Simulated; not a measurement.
# Electron scattering at the Σ3 (112) boundary in fcc Al, starting shift (0, 0.5), part 3 of 3

Aim: the relaxed structure and the specific resistance of the Σ3 (112) boundary in fcc Al, starting shift (0, 0.5).

unnamed code; plane-wave DFT, PBE, PAW files; relaxation of a bicrystal slab with its lowest layers held; PAW set soft_1 (the session's first sound run).

So far. Step 3 (Transmission across the boundary): Over the solved energies the transmission per spin lies between 2.58 and 2.74, out of 3.85 channels of the lead on average (up to 3.93). Step 4 (Specific resistance): Averaged over the energies near the Fermi level, 69.1 % of the channels pass, which makes 0.301 fΩ m².

## (5) Single-crystal slab for reference

This step: plane-wave DFT, PBE, PAW files; relaxation of a single-crystal slab with its lowest layers held; PAW set soft_1.

System of this step: Al slab, plane (1, 1, 2). The cell holds 24 atoms: 24 Al. Its edges and angles: a = 2.862 Å, b = 7.011 Å, c = 30.005 Å, α = 90.0°, β = 90.0°, γ = 90.0°. It derives from Al. Vacuum lies along c.

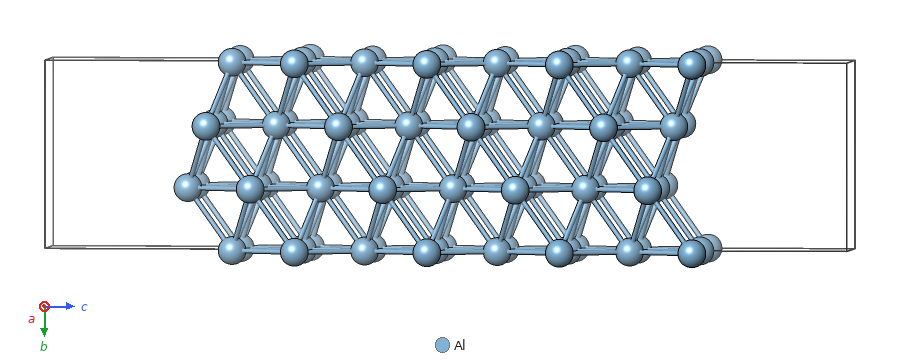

The cell of this step (aluminium light blue). 2×1×1 cells are drawn. Some periodic images of atoms are drawn too.

Contents of input.yaml:

```yaml
crystal:
  lattice:
    - [2.862347037, 0.0, 0.0]
    - [0.0, 7.0112897075, 0.0]
    - [0.0, 0.0, 30.0046335726]
  atoms:
    - { symbol: Al, position: [0.5, 0.6666666668, 0.1666409286] }
    - { symbol: Al, position: [0.0, 0.3333333334, 0.1941796224] }
    - { symbol: Al, position: [0.5, 1.0e-10, 0.2217183161] }
    - { symbol: Al, position: [0.0, 0.6666666668, 0.2492570099] }
    - { symbol: Al, position: [0.5, 0.3333333334, 0.2767957037] }
    - { symbol: Al, position: [0.0, 1.0e-10, 0.3043343975] }
    - { symbol: Al, position: [0.5, 0.6666666667, 0.3318730913] }
    - { symbol: Al, position: [0.0, 0.3333333334, 0.3594117851] }
    - { symbol: Al, position: [0.5, 1.0e-10, 0.3869504789] }
    - { symbol: Al, position: [0.0, 0.6666666667, 0.4144891727] }
    - { symbol: Al, position: [0.5, 0.3333333334, 0.4420278665] }
    - { symbol: Al, position: [1.0, 1.0e-10, 0.4695665602] }
    - { symbol: Al, position: [0.5, 0.6666666667, 0.497105254] }
    - { symbol: Al, position: [0.0, 0.3333333334, 0.5246439478] }
    - { symbol: Al, position: [0.5, 0.0, 0.5521826416] }
    - { symbol: Al, position: [0.0, 0.6666666667, 0.5797213354] }
    - { symbol: Al, position: [0.5, 0.3333333334, 0.6072600292] }
    - { symbol: Al, position: [1.0, 0.0, 0.634798723] }
    - { symbol: Al, position: [0.5, 0.6666666667, 0.6623374168] }
    - { symbol: Al, position: [0.0, 0.3333333334, 0.6898761106] }
    - { symbol: Al, position: [0.5, 0.0, 0.7174148043] }
    - { symbol: Al, position: [0.0, 0.6666666667, 0.7449534981] }
    - { symbol: Al, position: [0.5, 0.3333333333, 0.7724921919] }
    - { symbol: Al, position: [0.0, 0.0, 0.8000308857] }
kpoints:
  mp_grid: { grid: [8, 4, 1] }
hamiltonian:
  xc: pbe
  pseudopotentials: { kind: paw, paw: { folder: soft_1 } }
scf:
  occupations: { method: fermi_dirac, width: 0.1 }
relax:
  f_tol: 0.03
  max_steps: 80
  constraints: [{ sites: [0, 1, 2, 3] }]
```

Launch:

```
$ dft run input.yaml --threads 4 --pin off --max-ram 15360MiB --backend cpu --events-out ev --progress --plain --runs-dir out
```

Numbers of over 12 decimals in the logs are rounded to 6 here.

The program printed:

```text
Warning: crystal.symmetry: narrowed to the stabiliser of the relax constraints — unitary ops 4 → 2; lowered at sites 0, 1, 2, 3, 20, 21, 22, 23 (the operations that carried what is held of a site onto what its image site leaves free; the constrained walk keeps no symmetry that its constraints do not admit)
[...]
Crystal: 24 atoms, lattice volume = 602.155 Å³
Basis set: ecut = 420 eV, 11819 PW (Γ), exchange–correlation on 40×96×432 points (8 copies of the dense FFT grid, shifted against one another)
Bands: 60, of which v1, the nominal top of the filled ones, is band 36 counted from 1 (35 counted from 0)
Symmetry: 2 space group operations
k-points: 15 of 32 (time reversal used)
[...]
SCF iter   1: F=—  HF=-12900.371805 eV  |F-HF|=—  |Δ(HF+E_count)|=         —  Δρ=2.10e-2  dr2=3.82e1  ethr=3.10e-3  ⟨swp⟩=9.6  Hψ=5408  notcnv=0  defer=15
[...]
SCF iter   6: F=-12897.874852 eV  HF=-12897.874854 eV  |F-HF|=2.41e-6  |Δ(HF+E_count)|=   2.55e-6  Δρ=1.86e-5  dr2=6.37e-6  ethr=3.12e-8  ⟨swp⟩=3.8  Hψ=3686  notcnv=0
SCF 1 converged in 6 iterations: F = -12897.874852 eV  dr2 = 6.37e-6
[...]
relax step   1: F+E_penalty+E_count = -12897.87485191 eV  Δ(F+E_penalty+E_count) = +0.000e0 eV  max|allowed force component| = 2.307e-1 eV/Å  Δτ_max = 0.0000 Å  (6 SCF iters, dr2 threshold 2.25e-5 eV, accepted)
[...]
SCF iter   5: F=-12897.904803 eV  HF=-12897.904803 eV  |F-HF|=1.38e-7  |Δ(HF+E_count)|=   1.88e-6  Δρ=7.29e-6  dr2=4.60e-7  ethr=4.62e-9  ⟨swp⟩=5.1  Hψ=3051  notcnv=0
SCF 2 converged in 5 iterations: F = -12897.904803 eV  dr2 = 4.60e-7
relax step   2: F+E_penalty+E_count = -12897.90480317 eV  Δ(F+E_penalty+E_count) = -2.995e-2 eV  max|allowed force component| = 5.658e-2 eV/Å  Δτ_max = 0.1033 Å  (5 SCF iters, dr2 threshold 3.33e-6 eV, accepted)
SCF iter   1: F=—  HF=-12897.907390 eV  |F-HF|=—  |Δ(HF+E_count)|=         —  Δρ=4.63e-4  dr2=5.72e-3  ethr=6.00e-5  ⟨swp⟩=2.7  Hψ=2099  notcnv=0  defer=63
[...]
SCF iter   5: F=-12897.906788 eV  HF=-12897.906788 eV  |F-HF|=1.79e-9  |Δ(HF+E_count)|=   2.39e-7  Δρ=2.27e-6  dr2=5.61e-8  ethr=1.39e-10  ⟨swp⟩=5.5  Hψ=3270  notcnv=0
SCF 3 converged in 5 iterations: F = -12897.906788 eV  dr2 = 5.61e-8
relax step   3: F+E_penalty+E_count = -12897.90678800 eV  Δ(F+E_penalty+E_count) = -1.985e-3 eV  max|allowed force component| = 8.915e-3 eV/Å  Δτ_max = 0.0253 Å  (5 SCF iters, accepted)
SCF converged after 5 iterations
Free energy (F): -12897.906788 eV
[...]
Internal energy: -12897.604245 eV  (E = F + TS)
E sigma→0 (E₀):  -12897.755517 eV
Entropy (-TS):   -0.302543 eV (-12.606 meV/atom)
Fermi energy:    3.823312 eV
[...]
--- Forces (eV/Å), atoms counted from 1 ---
  atom   1  Al    -0.00000000    -0.03377674     0.11973250
  atom   2  Al    -0.00000000     0.02524857     0.06806397
  atom   3  Al    -0.00000000     0.06978357    -0.25433993
  atom   4  Al    -0.00000000    -0.07016959     0.07522420
  atom   5  Al     0.00000000    -0.00002767    -0.00291933
  atom   6  Al    -0.00000000     0.00140437    -0.00280024
  atom   7  Al     0.00000000    -0.00286738    -0.00305996
  atom   8  Al     0.00000000     0.00069292    -0.00507942
  atom   9  Al    -0.00000000     0.00222879     0.00117407
  atom  10  Al     0.00000000     0.00057610     0.00679764
  atom  11  Al     0.00000000     0.00242657     0.00198284
  atom  12  Al    -0.00000000    -0.00249401     0.00141151
  atom  13  Al     0.00000000     0.00210537    -0.00143353
  atom  14  Al    -0.00000000     0.00037284    -0.00486675
  atom  15  Al    -0.00000000    -0.00029073    -0.00571884
  atom  16  Al     0.00000000    -0.00387043     0.00370567
  atom  17  Al     0.00000000    -0.00036663     0.00596496
  atom  18  Al    -0.00000000     0.00465466     0.00800013
  atom  19  Al     0.00000000     0.00116656     0.00679652
  atom  20  Al    -0.00000000     0.00038254     0.00034814
  atom  21  Al    -0.00000000    -0.00320814    -0.00803949
  atom  22  Al     0.00000000     0.00166071    -0.00891513
  atom  23  Al     0.00000000     0.00705058    -0.00463435
  atom  24  Al     0.00000000    -0.00267599     0.00261773
  max |Σ_I F_I| component: 1.29e-5 eV/Å
--- Relaxed structure (3 steps of the walk, 3 accepted, 0 SCFs on fresh bases) ---
  F+E_penalty+E_count = -12897.90678800 eV   max|allowed force component| = 8.915e-3 eV/Å
  atoms:
    - { symbol: Al, position: [0.500000, 0.666667, 0.166641] }
    - { symbol: Al, position: [0.0, 0.333333, 0.194180] }
    - { symbol: Al, position: [0.500000, 3.3333331264824064e-11, 0.221718] }
    - { symbol: Al, position: [0.0, 0.666667, 0.249257] }
    - { symbol: Al, position: [0.500000, 0.333748, 0.277400] }
    - { symbol: Al, position: [-5.001376740655483e-19, -0.00183909, 0.303849] }
    - { symbol: Al, position: [0.500000, 0.665465, 0.330965] }
    - { symbol: Al, position: [-7.68050131403682e-19, 0.330509, 0.359497] }
    - { symbol: Al, position: [0.500000, -0.00254703, 0.386701] }
    - { symbol: Al, position: [-5.027767843461288e-19, 0.664818, 0.413961] }
    - { symbol: Al, position: [0.500000, 0.332580, 0.441478] }
    - { symbol: Al, position: [1.000000, 0.000611659, 0.468970] }
    - { symbol: Al, position: [0.500000, 0.667949, 0.496296] }
    - { symbol: Al, position: [7.169671595639388e-19, 0.335970, 0.523630] }
    - { symbol: Al, position: [0.500000, 0.00356307, 0.551080] }
    - { symbol: Al, position: [1.2772192072418965e-18, 0.671363, 0.578934] }
    - { symbol: Al, position: [0.500000, 0.338501, 0.605510] }
    - { symbol: Al, position: [1.000000, 0.00300048, 0.633521] }
    - { symbol: Al, position: [0.500000, 0.669781, 0.662785] }
    - { symbol: Al, position: [7.169341511031958e-19, 0.335970, 0.687422] }
    - { symbol: Al, position: [0.500000, 0.00228454, 0.714236] }
    - { symbol: Al, position: [-1.6328761951850722e-19, 0.666066, 0.747458] }
    - { symbol: Al, position: [0.500000, 0.332102, 0.769596] }
    - { symbol: Al, position: [1.4195605513262414e-18, 0.00521997, 0.796095] }
```

Elapsed: 33 s, on 4 threads of Arm Neoverse V1, shared host; peak memory 1.2 GiB; 2.1 min of CPU time.

The steps of the relaxation:

```csv
step,energy less that of the first step (eV),largest force component (eV/Å)
1,0.0000,0.2307
2,-0.0300,0.0566
3,-0.0319,0.0089
```

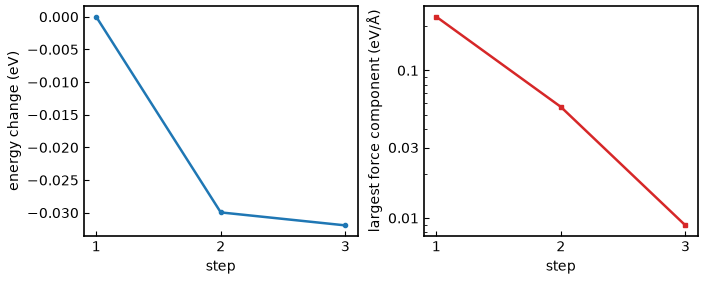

Energy and largest force along the relaxation.

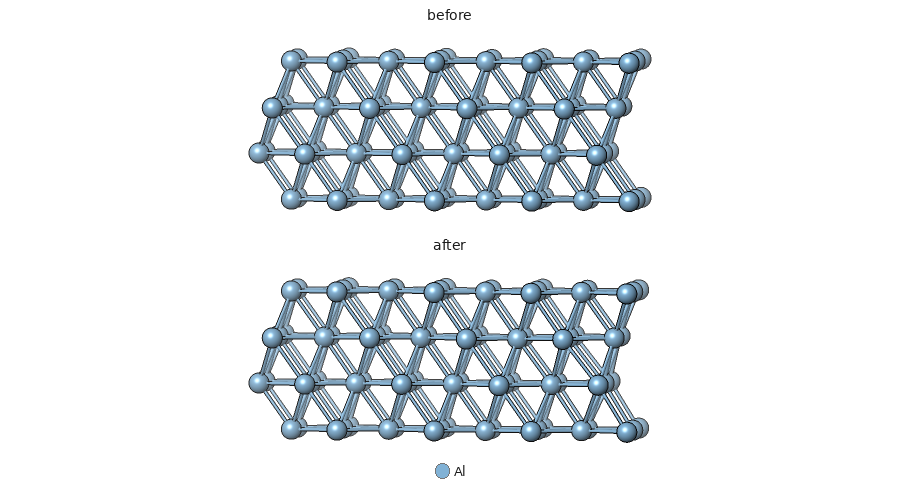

Before and after, at one scale.

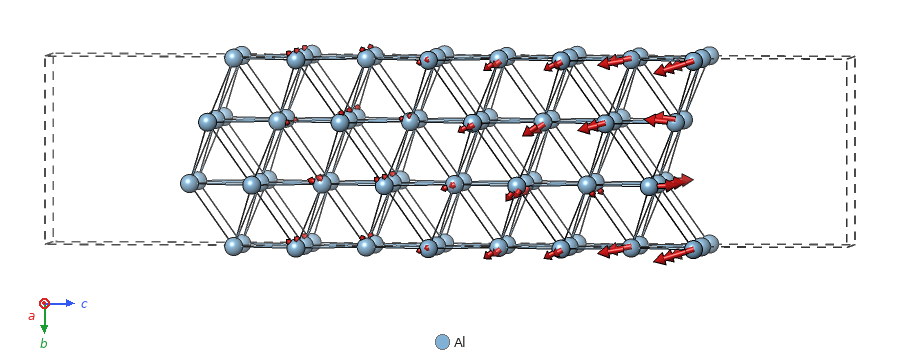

Displacements in the relaxation, exaggerated; the longest in the cell stands for 0.12 Å. 2×1×1 cells are drawn. Some periodic images of atoms are drawn too.

The atoms that moved most (Å):

```csv
atom,dx,dy,dz,length
Al24,0.000,0.037,-0.118,0.124
Al21,0.000,0.016,-0.095,0.097
Al23,0.000,-0.009,-0.087,0.087
Al20,0.000,0.018,-0.074,0.076
Al22,0.000,-0.004,0.075,0.075
Al17,0.000,0.036,-0.052,0.064
Al18,0.000,0.021,-0.038,0.044
Al15,0.000,0.025,-0.033,0.041
```

The relaxed structure:

```xyz
24
Lattice="2.8623 0.0000 0.0000 0.0000 7.0113 0.0000 0.0000 0.0000 30.0046" Properties=species:S:1:pos:R:3
Al    1.4312    4.6742    5.0000
Al    0.0000    2.3371    5.8263
Al    1.4312    0.0000    6.6526
Al    0.0000    4.6742    7.4789
Al    1.4312    2.3400    8.3233
Al    0.0000   -0.0129    9.1169
Al    1.4312    4.6658    9.9305
Al    0.0000    2.3173   10.7866
Al    1.4312   -0.0179   11.6028
Al    0.0000    4.6612   12.4208
Al    1.4312    2.3318   13.2464
Al    2.8623    0.0043   14.0713
Al    1.4312    4.6832   14.8912
Al    0.0000    2.3556   15.7113
Al    1.4312    0.0250   16.5350
Al    0.0000    4.7071   17.3707
Al    1.4312    2.3733   18.1681
Al    2.8623    0.0210   19.0086
Al    1.4312    4.6960   19.8866
Al    0.0000    2.3556   20.6258
Al    1.4312    0.0160   21.4304
Al    0.0000    4.6700   22.4272
Al    1.4312    2.3285   23.0914
Al    0.0000    0.0366   23.8865
```

Numbers from this step:

- free energy: -12897.9068 eV
- energy at zero smearing: -12897.7555 eV
- Fermi energy: 3.823 eV

The largest force component on a free atom ends at 0.0089 eV/Å, under the tolerance of 0.03, after 3 steps.

## (6) Bulk reference

This step: plane-wave DFT, PBE, PAW files; bulk reference; PAW set soft_1.

System of this step: Al. It takes space group Fm-3m (No. 225, cubic). The conventional cell has a = 4.048 Å, b = 4.048 Å, c = 4.048 Å, α = 90.00°, β = 90.00°, γ = 90.00°. Al has 12 Al at 2.86 Å nearest.

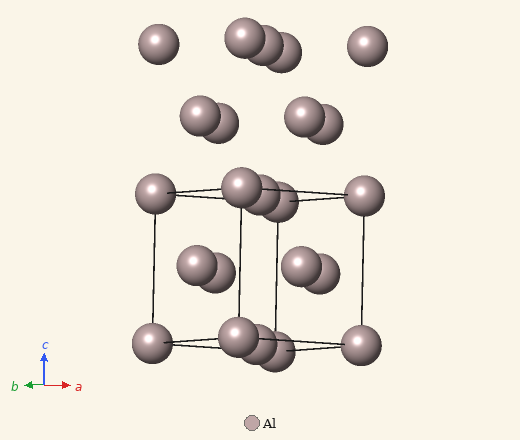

The cell of this step (aluminium light grey). 1×1×2 conventional cells are drawn. Some periodic images of atoms are drawn too.

input.yaml, the sections that differ from step 5:

```yaml
crystal:
  lattice:
    - [0.0, 2.023985, 2.023985]
    - [2.023985, 0.0, 2.023985]
    - [2.023985, 2.023985, 0.0]
  atoms:
    - { symbol: Al, position: [0.0, 0.0, 0.0] }
kpoints:
  mp_grid: { grid: [18, 18, 18] }
# hamiltonian, scf: as in step 5
# relax: removed
```

The program printed:

```text
[...]
Crystal: 1 atoms, lattice volume = 16.583 Å³
Basis set: ecut = 420 eV, 331 PW (Γ)
Bands: 6, of which v1, the nominal top of the filled ones, is band 2 counted from 1 (1 counted from 0)
Symmetry: 48 space group operations
[...]
k-points: 195 of 5832
[...]
SCF iter   1: F=—  HF=-537.541617 eV  |F-HF|=—  |Δ(HF+E_count)|=         —  Δρ=2.25e-2  dr2=8.96e-2  ethr=3.10e-3  ⟨swp⟩=4.3  Hψ=9770  notcnv=0
[...]
SCF iter   5: F=-537.508360 eV  HF=-537.508360 eV  |F-HF|=7.58e-11  |Δ(HF+E_count)|=   4.82e-8  Δρ=1.70e-6  dr2=2.71e-10  ethr=2.71e-9  ⟨swp⟩=1.0  Hψ=2876  notcnv=0
SCF 1 converged in 5 iterations: F = -537.508360 eV  dr2 = 2.71e-10
[...]
SCF converged after 5 iterations
Free energy (F): -537.508360 eV
[...]
Internal energy: -537.493812 eV  (E = F + TS)
E sigma→0 (E₀):  -537.501086 eV
Entropy (-TS):   -0.014548 eV (-14.548 meV/atom)
Fermi energy:    7.869441 eV
[...]
```

Run time: 0.39 s. Hardware: 4 threads; peak memory 0.25 GiB.

Numbers from this step:

```
free energy             : -537.5084 eV
energy at zero smearing : -537.5011 eV
Fermi energy            : 7.869 eV
```

## (7) Boundary energy

This step: plane-wave DFT, PBE, PAW files; bicrystal less single-crystal slab less bulk atoms, a boundary area; PAW set soft_1.

Numbers from this step:

* excess energy of the cell: 0.5094 eV
* boundary energy: 0.4067 J/m²

The boundary costs 0.41 J/m².

By hand: 0.509 eV / 20.07 Å² × 16.02 = 0.407 J/m².

## (8) Outcome

| Quantity | Value |
| --- | --- |
| specific resistance of the boundary | 0.301 fΩ m² |
| share of channels that pass | 0.691 |
| boundary energy | 0.407 J/m² |

The boundary has a specific resistance of 0.30 fΩ m² and an energy of 0.41 J/m². The boundary reflects 31 % of the channels; 0.30 fΩ m² is 3.0×10⁻¹² Ω·cm². That equals the resistance of 11 nm of bulk Al at 300 K (measured 2.733 µΩ cm, CRC Handbook of Chemistry and Physics, 84th ed., 2003, Electrical Resistivity of Pure Metals). One starting structure was relaxed; another shift or atom count at the boundary may lie lower.

[Logs are printed without paths, hosts, clocks, repeated set-up lines and the standing remarks that a program may print on its own settings, such as how far it seeks lower states.]

[Hosts, paths, dates, database ids (printed as entryN), source tags and the programs' standing remarks are cut or masked in the printed files.]
